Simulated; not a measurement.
C6H3Ga (charge +1): single-point calculation

System: C6H3Ga, charge +1, multiplicity 2.
Method: UKS SPW92/aug-cc-pVTZ.

The geometry comes from this level: PBE0-D4/def2-TZVP.

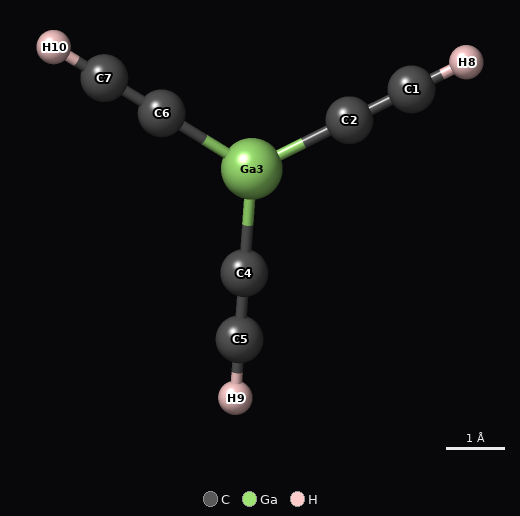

The structure (ball-and-stick view, seen at a tilt; atoms are numbered from 1 in the order of the input). Sticks mark near contacts. Bond lengths as drawn: C–C 1.21 Å, C–Ga 1.90 Å and C–H 1.07 Å.

## What the run reported

| quantity | value |
| --- | --- |
| outcome | refused by the program |
| hardware | 4 threads of Intel Xeon, 15 GiB of memory available, shared host |

## What went wrong

This input holds a deliberate fault: key. The program refused the input: “YAML parse error: error: line 20 column 1: unknown field `charge`, expected one of crystal, accuracy, basis, kpoints, hamiltonian, magnetization, projection, total_charge, correlation, batch, efield, external_charges, scf, relax, neb, saddle, md, ramp, phonons, dielectric, real_time, elastic, magnetic_configurations, …”

## Input file
```yaml
crystal:
  periodic: [false, false, false]
  atoms:
    - {symbol: C, position_ang: [1.350640, -2.731834, 0.613950]}
    - {symbol: C, position_ang: [0.827153, -1.670184, 0.374480]}
    - {symbol: Ga, position_ang: [0.001355, -0.000763, -0.000973]}
    - {symbol: C, position_ang: [-1.751681, 0.356383, 0.638754]}
    - {symbol: C, position_ang: [-2.865764, 0.583925, 1.045593]}
    - {symbol: C, position_ang: [0.927160, 1.312249, -1.015257]}
    - {symbol: C, position_ang: [1.514557, 2.148219, -1.659154]}
    - {symbol: H, position_ang: [1.812871, -3.669333, 0.825455]}
    - {symbol: H, position_ang: [-3.849538, 0.784880, 1.404882]}
    - {symbol: H, position_ang: [2.033239, 2.886457, -2.227721]}
basis:
  gaussian: {orbitals: aug-cc-pVTZ}
total_charge: 1
magnetization: {spin_polarized: true, initial_magnetization: 1}
hamiltonian: {xc: {name: SPW92}, pseudopotentials: {relativity: scalar}}
accuracy: high
charge: 1
output: {forces: true}
```

Command:
```bash
dft run in.yaml --threads 4 --pin off --events-out ev --progress --plain --max-ram 10444MiB
```

## What the program printed
```
Error: YAML parse error: error: line 20 column 1: unknown field `charge`, expected one of crystal, accuracy, basis, kpoints, hamiltonian, magnetization, projection, total_charge, correlation, batch, efield, external_charges, scf, relax, neb, saddle, md, ramp, phonons, dielectric, real_time, elastic, magnetic_configurations, gw, evaluate, workflow, output, checkpoint, execution
  --> <input>:20:1
   |
18 | hamiltonian: {xc: {name: SPW92}, pseudopotentials: {relativity: s…
19 | accuracy: high
20 | charge: 1
   | ^ unknown field `charge`, expected one of crystal, accuracy, basis, kpoints, hamiltonian, magnetization, projection, total_charge, correlation, batch, efield, external_charges, scf, relax, neb, saddle, md, ramp, phonons, dielectric, real_time, elastic, magnetic_configurations, gw, evaluate, workflow, output, checkpoint, execution
21 | output: {forces: true}
   |
```

Run time: the run behind this (10 atoms in its input) lasted 0.05 s of wall time on 4 threads of AMD EPYC 9B45. The machine was shared with other jobs. The program was a development build.
